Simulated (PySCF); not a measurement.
# C2H6BBr3Te: NMR shieldings, spin-spin couplings

Wanted: NMR shieldings, spin-spin couplings for C2H6BBr3Te (`C[Te+](C)[B-](Br)(Br)Br`).

Computed with PySCF 2.14.0 and routines of our own; the level stands in each step. Atoms count from 0.

## 1. The starting structure

13 atoms, charge 0, multiplicity 1; geometry from: GFN2-xTB.

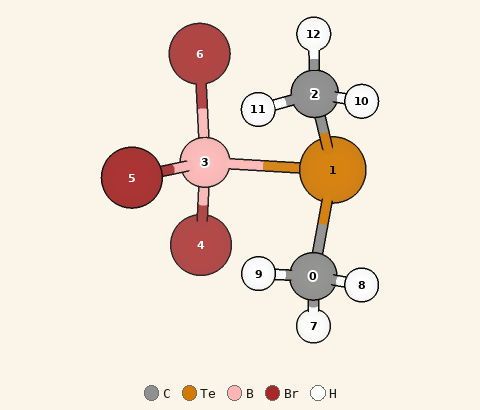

The starting geometry (carbon grey, tellurium orange, boron pink, bromine red, hydrogen white).

## 2. Relaxing the molecule at PBE0-D3(BJ)/def2-SVP

What the job is given:

```
{"job": {"xc": "PBE0", "basis": "def2-SVP", "d3": "d3bj", "grid": 1, "maxiter": 30, "shake": 0.01, "kind": "geom"}, "charge": 0, "multiplicity": 1}
C      0.570060     1.770600    -0.145550
Te     0.097070    -0.037490    -1.193230
C     -1.861610    -0.270310    -0.308160
B      1.284150    -1.467070     0.271270
Br     3.166320    -1.115460    -0.103250
Br     0.716120    -0.980930     2.108010
Br     0.658310    -3.290100    -0.246370
H      1.602070     2.060890    -0.353210
H     -0.099730     2.589270    -0.501660
H      0.398220     1.655830     0.929990
H     -2.510510     0.505500    -0.663230
H     -1.756510    -0.206030     0.791340
H     -2.258140    -1.231600    -0.596270
```

On the command line:

```
$ OMP_NUM_THREADS=1 python heavy_run.py task.json out
```

This one command runs all jobs of the session in turn.

The log of the run:

```text
step   0  E = -8093.26079612  max force = 0.017198
step   1  E = -8093.26316099  max force = 0.007045
step   2  E = -8093.26377742  max force = 0.003030
step   3  E = -8093.26392605  max force = 0.001032
step   4  E = -8093.26396381  max force = 0.000417
step   5  E = -8093.26398454  max force = 0.000424
step   6  E = -8093.26400145  max force = 0.000271
step   7  E = -8093.26401740  max force = 0.000467
step   8  E = -8093.26402864  max force = 0.000569
step   9  E = -8093.26403139  max force = 0.000700
step  10  E = -8093.26403286  max force = 0.000442
optimisation converged
```

It took 5.4 min on 1 thread of Arm Neoverse V2, shared host; peak memory 1.3 GiB.

Relaxation path:

```
step  energy from step 0 (eV)  largest force component (eV/Å)
   0                   0.0000                          0.8844
   1                  -0.0644                          0.3623
   2                  -0.0811                          0.1558
   3                  -0.0852                          0.0531
   4                  -0.0862                          0.0214
   5                  -0.0868                          0.0218
   6                  -0.0872                          0.0139
   7                  -0.0877                          0.0240
   8                  -0.0880                          0.0293
   9                  -0.0880                          0.0360
  10                  -0.0881                          0.0227
```

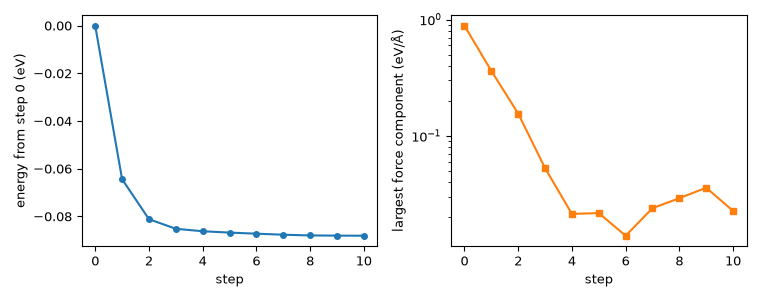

Energy and force, step by step.

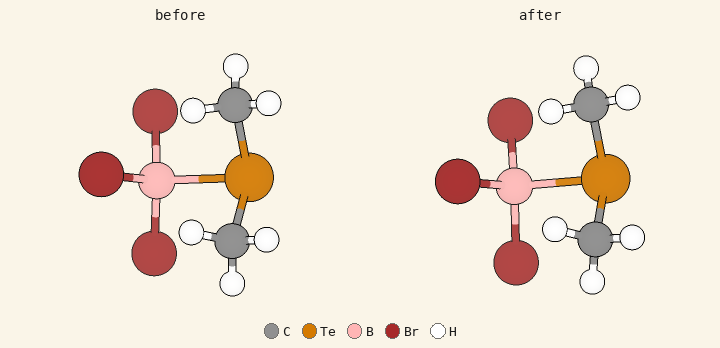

Before and after, at one scale.

Close pairs (by a distance rule), those that changed most:

```
  bond  before (Å)  after (Å)  change (Å)
Te1–B3       2.366      2.319      -0.046
B3–Br4       1.951      1.992      +0.041
Te1–C2       2.162      2.135      -0.027
C2–H10       1.072      1.097      +0.025
 C0–H8       1.116      1.097      -0.019
C2–H12       1.079      1.098      +0.019
C2–H11       1.106      1.098      -0.008
C0–Te1       2.143      2.135      -0.008
```

The final coordinates are the input of the step that follows.

```
                         at the end point                value
  point group (found at 0.08 Å tolerance)                   Cs
rotational constants (GHz, main isotopes)  0.503, 0.389, 0.376
                        dipole moment (D)                 6.16
```

## 3. NMR shieldings: PBE/pcJ-1 Br:dyall-v2z Te:dyall-v2z, non-relativistic

What the job is given:

```
{"job": {"kind": "hnmr", "xc": "PBE", "basis": {"default": "pcJ-1", "Br": "dyall-v2z", "Te": "dyall-v2z"}, "rel": "nr"}, "charge": 0, "multiplicity": 1}
C      0.436736     1.827125    -0.196620
Te     0.104569    -0.055890    -1.145787
C     -1.825537    -0.393660    -0.297757
B      1.326311    -1.358854     0.333978
Br     3.209230    -0.874272    -0.101524
Br     0.800248    -0.876095     2.188020
Br     0.823677    -3.216617    -0.172079
H      1.496206     2.070999    -0.349064
H     -0.208578     2.590937    -0.648055
H      0.232848     1.695281     0.874330
H     -2.555301     0.291310    -0.746615
H     -1.737149    -0.249140     0.787346
H     -2.084711    -1.437567    -0.517300
```

Level: PBE/pcJ-1 Br:dyall-v2z Te:dyall-v2z GIAO NMR shielding, non-relativistic, Gaussian nuclei, gas phase.

The log of the run:

```text
non-relativistic SCF
coarse grid: 60400 points
cycle   1  E = -14439.2807411146  dE = -2.818e+02  |g| = 1.021e+01  |ddm| = 4.242e+00
cycle   2  E = -14439.0620562086  dE =  2.187e-01  |g| = 3.649e+00  |ddm| = 2.500e+00
cycle   3  E = -14438.9813186994  dE =  8.074e-02  |g| = 2.399e+00  |ddm| = 3.602e+00
cycle   4  E = -14439.6082748286  dE = -6.270e-01  |g| = 6.818e-01  |ddm| = 2.722e+00
cycle   5  E = -14439.7282160422  dE = -1.199e-01  |g| = 1.866e-01  |ddm| = 8.943e-01
cycle   6  E = -14439.7356622327  dE = -7.446e-03  |g| = 6.023e-02  |ddm| = 2.405e-01
cycle   7  E = -14439.7363656007  dE = -7.034e-04  |g| = 2.775e-02  |ddm| = 9.705e-02
cycle   8  E = -14439.7365512464  dE = -1.856e-04  |g| = 8.704e-03  |ddm| = 3.425e-02
cycle   9  E = -14439.7365696102  dE = -1.836e-05  |g| = 1.436e-03  |ddm| = 1.086e-02
cycle  10  E = -14439.7365699169  dE = -3.067e-07  |g| = 2.742e-04  |ddm| = 1.540e-03
final grid: 119128 points
cycle  11  E = -14439.7367112774  dE = -2.287e-07  |g| = 6.095e-04  |ddm| = 2.921e-03
cycle  12  E = -14439.7367112333  dE =  4.409e-08  |g| = 5.336e-04  |ddm| = 9.808e-04
cycle  13  E = -14439.7367112766  dE = -4.328e-08  |g| = 3.282e-04  |ddm| = 8.957e-04
cycle  14  E = -14439.7367112998  dE = -2.318e-08  |g| = 9.378e-05  |ddm| = 3.532e-04
cycle  15  E = -14439.7367113015  dE = -1.652e-09  |g| = 3.373e-05  |ddm| = 1.307e-04
converged SCF energy = -14439.7367113015
check of the scalar solution
cycle   1  E = -14439.7367113016  dE = -1.444e+04  |FDS-SDF| = 3.373e-05
cycle   2  E = -14439.7367113005  dE =  1.124e-09  |FDS-SDF| = 7.272e-05
converged, E = -14439.7367113005

Field gradients (au) and densities at the nuclei (bohr^-3)
atom        Vxx        Vyy        Vzz        centre      nuclear mean
  0 C     -0.0972    -0.1344     0.2317        125.515        125.512
  1 Te     0.8829     4.0096    -4.8924      98285.892      97935.677
  2 C     -0.0969    -0.1333     0.2301        125.514        125.511
  3 B     -0.0143    -0.0159     0.0302         70.721         70.720
  4 Br    -2.1057    -2.8372     4.9429      29280.990      29257.151
  5 Br    -1.9901    -2.8588     4.8489      29280.966      29257.127
  6 Br    -2.1138    -2.8340     4.9478      29280.985      29257.147
  7 H     -0.1364    -0.1477     0.2842          0.469          0.469
  8 H     -0.1408    -0.1489     0.2897          0.473          0.473
  9 H     -0.1355    -0.1442     0.2797          0.468          0.468
 10 H     -0.1410    -0.1490     0.2900          0.473          0.473
 11 H     -0.1356    -0.1440     0.2796          0.468          0.468
 12 H     -0.1365    -0.1478     0.2843          0.470          0.470

Core orbital energies (eV)
atom   shell        mean    spread
  1 Te 1s       -30395.820   0.000
  1 Te 2s        -4549.330   0.000
  1 Te 3s         -903.572   0.000
  1 Te 4s         -152.903   0.000
  1 Te 5s          -17.440   0.000
  1 Te 2p        -4269.065   0.037
  1 Te 3p         -786.449   0.101
  1 Te 4p         -112.599   0.251
  1 Te 3d         -568.909   0.077
  1 Te 4d          -44.565   0.254
  4 Br 1s       -13085.935   0.000
  4 Br 2s        -1679.883   0.000
  4 Br 3s         -228.042   0.000
  4 Br 4s          -19.044   0.000
  4 Br 2p        -1514.094   0.084
  4 Br 3p         -170.062   0.273
  4 Br 3d          -66.745   0.266
  5 Br 1s       -13086.017   0.000
  5 Br 2s        -1679.966   0.000
  5 Br 3s         -228.125   0.000
  5 Br 4s          -19.132   0.000
  5 Br 2p        -1514.177   0.083
  5 Br 3p         -170.145   0.269
  5 Br 3d          -66.828   0.261
  6 Br 1s       -13085.938   0.000
  6 Br 2s        -1679.887   0.000
  6 Br 3s         -228.046   0.000
  6 Br 4s          -19.053   0.000
  6 Br 2p        -1514.098   0.084
  6 Br 3p         -170.066   0.273
  6 Br 3d          -66.749   0.266

Shielding tensors (ppm)
atom      isotropic    diamagn.    paramagn.     s11        s22        s33       span
  0 C       167.10      253.85      -86.75     151.94     157.12     192.25      40.31
  1 Te     2768.34     5366.21    -2597.88    2503.77    2859.46    2941.78     438.01
  2 C       167.37      253.83      -86.46     152.61     157.13     192.37      39.76
  3 B        78.57      184.59     -106.02      67.86      80.09      87.75      19.89
  4 Br     2193.19     3123.77     -930.58    1927.88    2089.51    2562.19     634.31
  5 Br     2227.95     3124.28     -896.33    1977.56    2091.61    2614.68     637.12
  6 Br     2196.27     3123.75     -927.48    1933.84    2093.58    2561.40     627.55
  7 H        29.68       29.41        0.27      23.23      27.47      38.34      15.11
  8 H        29.99       29.50        0.49      23.24      25.97      40.75      17.51
  9 H        29.60       29.81       -0.22      23.27      30.13      35.39      12.12
 10 H        30.01       29.50        0.51      23.27      26.00      40.76      17.49
 11 H        29.61       29.80       -0.19      23.28      30.11      35.45      12.16
 12 H        29.70       29.41        0.29      23.24      27.44      38.41      15.17
```

It took 69 s on 1 thread of Arm Neoverse V2, shared host; peak memory 2.3 GiB.

The fields below are evaluated on a grid from the run's orbitals.

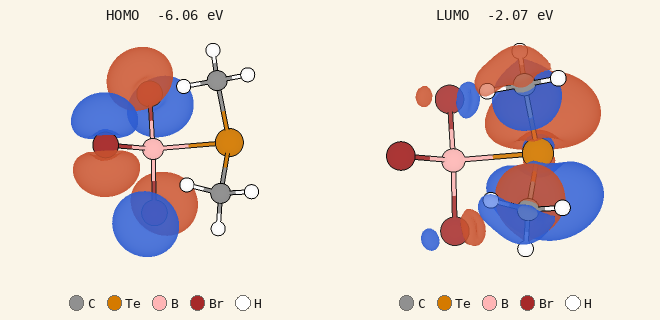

PBE/dyall-v2z+pcJ-1 orbitals near the gap, drawn at the value that encloses 70 % of each; the two colours are the two signs.

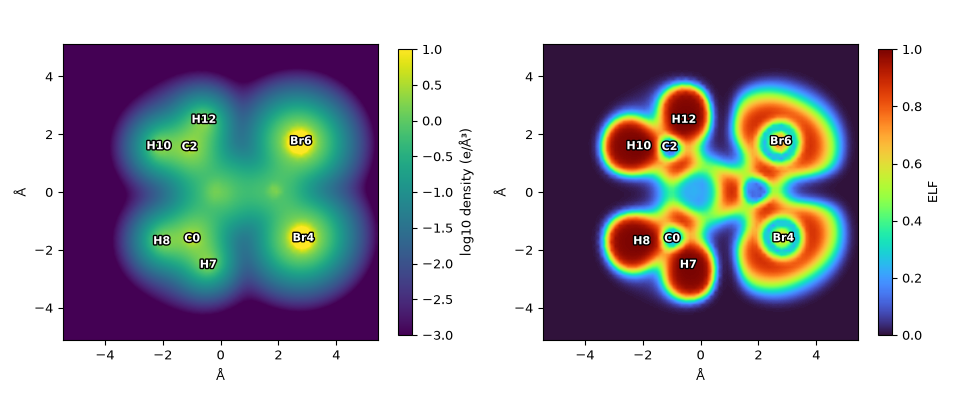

Density (left) and ELF (right) in a plane through or near 8 of the atoms.

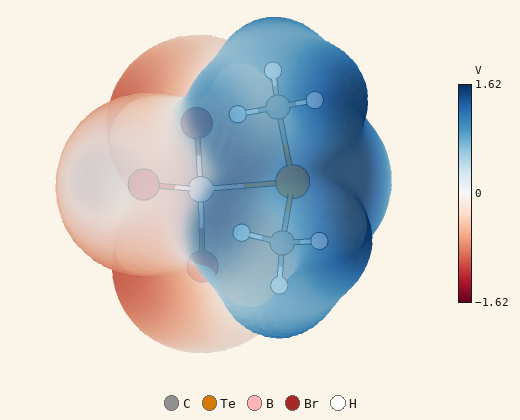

Electrostatic potential on the surface of density 0.002 e/bohr³; red is low, blue high. It runs from -0.97 V near Br4 to 1.62 V near H10.

## 4. Spin-spin couplings: PBE/pcJ-1 Br:dyall-v2z Te:dyall-v2z, non-relativistic

The job, as its differences from that of step 3:

```diff
@@ -1,2 +1,2 @@
-{"job": {"kind": "hnmr", "xc": "PBE", "basis": {"default": "pcJ-1", "Br": "dyall-v2z", "Te": "dyall-v2z"}, "rel": "nr"}, "charge": 0, "multiplicity": 1}
+{"job": {"kind": "hj", "xc": "PBE", "basis": {"default": "pcJ-1", "Br": "dyall-v2z", "Te": "dyall-v2z"}, "rel": "nr", "atoms": [1]}, "charge": 0, "multiplicity": 1}
 C      0.436736     1.827125    -0.196620
```

Method: PBE/pcJ-1 Br:dyall-v2z Te:dyall-v2z indirect spin-spin coupling, non-relativistic, Gaussian nuclei, gas phase.

The log of the run:

```text
non-relativistic SCF
coarse grid: 60400 points
cycle   1  E = -14439.2807411146  dE = -2.818e+02  |g| = 1.021e+01  |ddm| = 4.242e+00
cycle   2  E = -14439.0620562086  dE =  2.187e-01  |g| = 3.649e+00  |ddm| = 2.500e+00
cycle   3  E = -14438.9813186994  dE =  8.074e-02  |g| = 2.399e+00  |ddm| = 3.602e+00
cycle   4  E = -14439.6082748286  dE = -6.270e-01  |g| = 6.818e-01  |ddm| = 2.722e+00
cycle   5  E = -14439.7282160422  dE = -1.199e-01  |g| = 1.866e-01  |ddm| = 8.943e-01
cycle   6  E = -14439.7356622327  dE = -7.446e-03  |g| = 6.023e-02  |ddm| = 2.405e-01
cycle   7  E = -14439.7363656007  dE = -7.034e-04  |g| = 2.775e-02  |ddm| = 9.705e-02
cycle   8  E = -14439.7365512464  dE = -1.856e-04  |g| = 8.704e-03  |ddm| = 3.425e-02
cycle   9  E = -14439.7365696102  dE = -1.836e-05  |g| = 1.436e-03  |ddm| = 1.086e-02
cycle  10  E = -14439.7365699169  dE = -3.067e-07  |g| = 2.742e-04  |ddm| = 1.540e-03
final grid: 119128 points
cycle  11  E = -14439.7367112774  dE = -2.287e-07  |g| = 6.095e-04  |ddm| = 2.921e-03
cycle  12  E = -14439.7367112333  dE =  4.409e-08  |g| = 5.336e-04  |ddm| = 9.808e-04
cycle  13  E = -14439.7367112766  dE = -4.328e-08  |g| = 3.282e-04  |ddm| = 8.957e-04
cycle  14  E = -14439.7367112998  dE = -2.318e-08  |g| = 9.378e-05  |ddm| = 3.532e-04
cycle  15  E = -14439.7367113015  dE = -1.652e-09  |g| = 3.373e-05  |ddm| = 1.307e-04
converged SCF energy = -14439.7367113015
two-component SCF
cycle   1  E = -14439.7367113015  dE = -1.444e+04  |FDS-SDF| = 3.373e-05
cycle   2  E = -14439.7367113004  dE =  1.142e-09  |FDS-SDF| = 7.272e-05
converged, E = -14439.7367113004

Indirect spin-spin couplings
  i        j     bonds      J/Hz   K/1e19 T2/J   anisotropy/Hz
  1 125Te   0  13C    1      151.83     -157.98      -233.3
  1 125Te   2  13C    1      152.32     -158.48      -233.1
  1 125Te   3  11B    1       77.12      -62.89      -282.8
  1 125Te   4  79Br   2     -171.59      178.61      -441.0
  1 125Te   5  79Br   2      -49.81       51.85      -142.0
  1 125Te   6  79Br   2     -164.90      171.64      -439.7
  1 125Te   7   1H    2      -50.86       13.31        40.2
  1 125Te   8   1H    2      -24.64        6.45       -28.1
  1 125Te   9   1H    2        0.32       -0.08       -28.0
  1 125Te  10   1H    2      -24.16        6.32       -28.3
  1 125Te  11   1H    2        0.23       -0.06       -28.0
  1 125Te  12   1H    2      -51.38       13.45        40.3
```

It took 53 s on 1 thread of Arm Neoverse V2, shared host; peak memory 2.2 GiB.

## 5. NMR shieldings: PBE/pcJ-1 Br:dyall-v2z Te:dyall-v2z, spin-free

The job, as its differences from that of step 4:

```diff
@@ -1,2 +1,2 @@
-{"job": {"kind": "hj", "xc": "PBE", "basis": {"default": "pcJ-1", "Br": "dyall-v2z", "Te": "dyall-v2z"}, "rel": "nr", "atoms": [1]}, "charge": 0, "multiplicity": 1}
+{"job": {"kind": "hnmr", "xc": "PBE", "basis": {"default": "pcJ-1", "Br": "dyall-v2z", "Te": "dyall-v2z"}, "rel": "sf"}, "charge": 0, "multiplicity": 1}
 C      0.436736     1.827125    -0.196620
```

Method: PBE/pcJ-1 Br:dyall-v2z Te:dyall-v2z GIAO NMR shielding, spin-free X2C, Gaussian nuclei, gas phase.

The log of the run:

```text
spin-free SCF
coarse grid: 60400 points
cycle   1  E = -14715.8840990574  dE = -1.169e-01  |g| = 6.958e-01  |ddm| = 3.400e+00
cycle   2  E = -14715.7392702716  dE =  1.448e-01  |g| = 8.794e-01  |ddm| = 1.529e+00
cycle   3  E = -14715.9368826410  dE = -1.976e-01  |g| = 3.051e-01  |ddm| = 1.244e+00
cycle   4  E = -14715.9559677195  dE = -1.909e-02  |g| = 9.653e-02  |ddm| = 4.230e-01
cycle   5  E = -14715.9578124330  dE = -1.845e-03  |g| = 5.951e-02  |ddm| = 1.841e-01
cycle   6  E = -14715.9587045139  dE = -8.921e-04  |g| = 1.217e-02  |ddm| = 6.463e-02
cycle   7  E = -14715.9587282212  dE = -2.371e-05  |g| = 3.556e-03  |ddm| = 1.473e-02
cycle   8  E = -14715.9587302154  dE = -1.994e-06  |g| = 1.171e-03  |ddm| = 5.347e-03
final grid: 119128 points
cycle   9  E = -14715.9601534744  dE = -5.773e-06  |g| = 5.429e-03  |ddm| = 4.307e-03
cycle  10  E = -14715.9601510808  dE =  2.394e-06  |g| = 3.669e-03  |ddm| = 5.838e-03
cycle  11  E = -14715.9601512781  dE = -1.973e-07  |g| = 3.453e-03  |ddm| = 7.327e-03
cycle  12  E = -14715.9601541973  dE = -2.919e-06  |g| = 6.413e-04  |ddm| = 3.686e-03
cycle  13  E = -14715.9601542776  dE = -8.027e-08  |g| = 1.075e-04  |ddm| = 7.176e-04
cycle  14  E = -14715.9601542806  dE = -3.009e-09  |g| = 1.784e-05  |ddm| = 1.202e-04
converged SCF energy = -14715.9601542806
check of the scalar solution
cycle   1  E = -14715.9601542805  dE = -1.472e+04  |FDS-SDF| = 1.784e-05
cycle   2  E = -14715.9601542804  dE =  8.731e-11  |FDS-SDF| = 3.448e-05
converged, E = -14715.9601542804

Field gradients (au) and densities at the nuclei (bohr^-3)
atom        Vxx        Vyy        Vzz        centre      nuclear mean
  0 C     -0.1015    -0.1383     0.2398        126.100        126.098
  1 Te     1.1335     4.4328    -5.5663     224974.363     218150.882
  2 C     -0.1011    -0.1371     0.2382        126.099        126.097
  3 B     -0.0164    -0.0176     0.0340         70.951         70.951
  4 Br    -2.2271    -3.0212     5.2483      40848.396      40788.463
  5 Br    -2.1307    -3.0317     5.1624      40848.361      40788.428
  6 Br    -2.2352    -3.0184     5.2536      40848.390      40788.457
  7 H     -0.1366    -0.1477     0.2842          0.470          0.470
  8 H     -0.1409    -0.1487     0.2897          0.473          0.473
  9 H     -0.1357    -0.1441     0.2797          0.468          0.468
 10 H     -0.1411    -0.1489     0.2900          0.473          0.473
 11 H     -0.1357    -0.1439     0.2796          0.468          0.468
 12 H     -0.1367    -0.1477     0.2844          0.470          0.470
without picture change
  1 Te                          -6.0535                    486168.958
  4 Br                           5.4248                     66307.042
  5 Br                           5.3360                     66306.984
  6 Br                           5.4304                     66307.032

Core orbital energies (eV)
atom   shell        mean    spread
  1 Te 1s       -31567.020   0.000
  1 Te 2s        -4841.816   0.000
  1 Te 3s         -964.369   0.000
  1 Te 4s         -164.943   0.000
  1 Te 5s          -18.065   0.000
  1 Te 2p        -4349.794   0.036
  1 Te 3p         -804.033   0.099
  1 Te 4p         -115.187   0.245
  1 Te 3d         -560.051   0.077
  1 Te 4d          -42.479   0.258
  4 Br 1s       -13300.496   0.000
  4 Br 2s        -1729.603   0.000
  4 Br 3s         -236.249   0.000
  4 Br 4s          -19.643   0.000
  4 Br 2p        -1525.420   0.085
  4 Br 3p         -171.765   0.275
  4 Br 3d          -65.100   0.272
  5 Br 1s       -13300.555   0.000
  5 Br 2s        -1729.663   0.000
  5 Br 3s         -236.310   0.000
  5 Br 4s          -19.709   0.000
  5 Br 2p        -1525.480   0.084
  5 Br 3p         -171.825   0.272
  5 Br 3d          -65.160   0.267
  6 Br 1s       -13300.500   0.000
  6 Br 2s        -1729.607   0.000
  6 Br 3s         -236.254   0.000
  6 Br 4s          -19.651   0.000
  6 Br 2p        -1525.424   0.085
  6 Br 3p         -171.769   0.275
  6 Br 3d          -65.104   0.272

vertical triplet (scalar unrestricted SCF): 4.365 eV

Shielding tensors (ppm)
atom      isotropic    diamagn.    paramagn.     s11        s22        s33       span
  0 C       163.65      253.79      -90.15     146.87     152.20     191.86      44.99
  1 Te     2700.63     5418.18    -2717.55    2423.97    2790.93    2887.00     463.02
  2 C       163.91      253.77      -89.86     147.58     152.18     191.98      44.40
  3 B        74.64      185.17     -110.53      64.78      76.22      82.93      18.15
  4 Br     2189.70     3137.78     -948.09    1914.97    2065.15    2588.97     674.00
  5 Br     2221.25     3138.35     -917.10    1957.61    2063.33    2642.81     685.20
  6 Br     2192.44     3137.76     -945.32    1920.83    2068.81    2587.69     666.85
  7 H        29.60       29.46        0.13      23.24      27.42      38.13      14.89
  8 H        29.88       29.52        0.36      23.30      25.91      40.44      17.14
  9 H        29.51       29.91       -0.40      23.33      30.02      35.18      11.86
 10 H        29.90       29.53        0.38      23.33      25.94      40.45      17.12
 11 H        29.53       29.90       -0.37      23.34      30.00      35.25      11.90
 12 H        29.61       29.46        0.15      23.26      27.39      38.20      14.94
```

Run time: 2.4 min. Hardware: 1 thread of Arm Neoverse V2, shared host; peak memory 2.3 GiB.

## 6. Shieldings side by side

```
                                                          run     Te1     Br5    B3     Br6     Br4     C0     C2     time
step 3, PBE/pcJ-1 Br:dyall-v2z Te:dyall-v2z, non-relativistic  2768.3  2228.0  78.6  2196.3  2193.2  167.1  167.4     69 s
       step 5, PBE/pcJ-1 Br:dyall-v2z Te:dyall-v2z, spin-free  2700.6  2221.2  74.6  2192.4  2189.7  163.6  163.9  2.4 min
```

## 7. Summary of results

```
                                                                                quantity                                                                            value
                                                                             point group                                                                               Cs
                                                    rotational constants (main isotopes)                                                             0.50, 0.39, 0.38 GHz
              shieldings (step 3, PBE/pcJ-1 Br:dyall-v2z Te:dyall-v2z, non-relativistic)  C0 167.1, Te1 2768.3, C2 167.4, B3 78.6, Br4 2193.2, Br5 2228.0, Br6 2196.3 ppm
                                                   surface potential, least and greatest                                                               -0.97 V and 1.62 V
largest reduced coupling (step 4, PBE/pcJ-1 Br:dyall-v2z Te:dyall-v2z, non-relativistic)                                        Te1–Br4: J = -171.6 Hz, K = 179·10¹⁹ T²/J
                     shieldings (step 5, PBE/pcJ-1 Br:dyall-v2z Te:dyall-v2z, spin-free)  C0 163.6, Te1 2700.6, C2 163.9, B3 74.6, Br4 2189.7, Br5 2221.2, Br6 2192.4 ppm
```

In words: Relaxing lowered the energy by 0.088 eV in 10 steps; the close pair that moved most is Te1–B3, from 2.366 to 2.319 Å. No frequency check was run at this level, so the end point may be a saddle. By nearest atom (PBE/dyall-v2z+pcJ-1), the HOMO sits on Br4, Br5, Br6 about 33 % each and the LUMO on Te1 49 %; C0, C2 about 11 % each. Couplings to heavy atoms from non-relativistic runs lack large relativistic terms. Te1 moves most between the runs, by 68 ppm; the labels say what changes from run to run. No run holds spin-orbit coupling, which is large for shieldings at and beside heavy atoms.
